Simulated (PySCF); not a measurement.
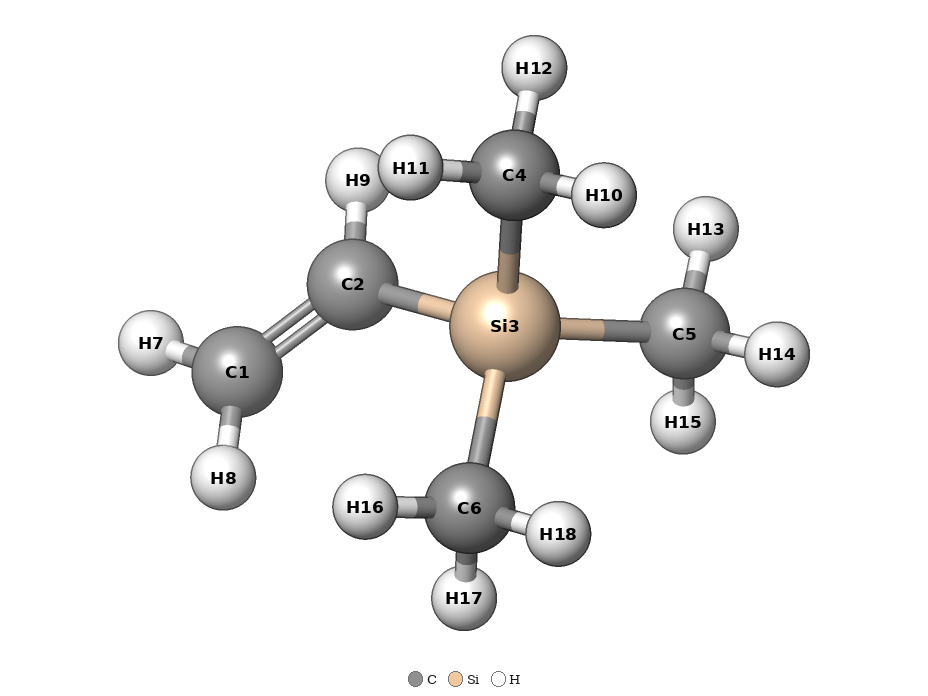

The geometry was computed by an optimisation with PBE0-D3(BJ)/def2-SVP. No frequency run is at hand to confirm it as a minimum. Method: B3LYP/6-31G* indirect spin-spin coupling, non-relativistic, gas phase (PySCF 2.14.0). Isotopes: 13C, 1H, 29Si.

Give the spin–spin coupling constants of these pairs, with the number of bonds between them: Si3/C4, Si3/H13, Si3/H10, Si3/H9, Si3/H17, Si3/H16, Si3/H11, Si3/H14, Si3/H15, Si3/H8, Si3/H7.

```tsv
pair	bonds apart	J (Hz)
Si3, C4	1	−55.6
Si3, H13	2	5.1
Si3, H10	2	4.8
Si3, H9	2	−5.3
Si3, H17	2	5.5
Si3, H16	2	5.5
Si3, H11	2	5.3
Si3, H14	2	4.8
Si3, H15	2	5.2
Si3, H8	3	−6.9
Si3, H7	3	−12.5
```

Time and hardware: the B3LYP/6-31G* indirect spin-spin coupling run behind this (18 atoms in its input) took 30 s of wall time on one thread (processor not recorded).
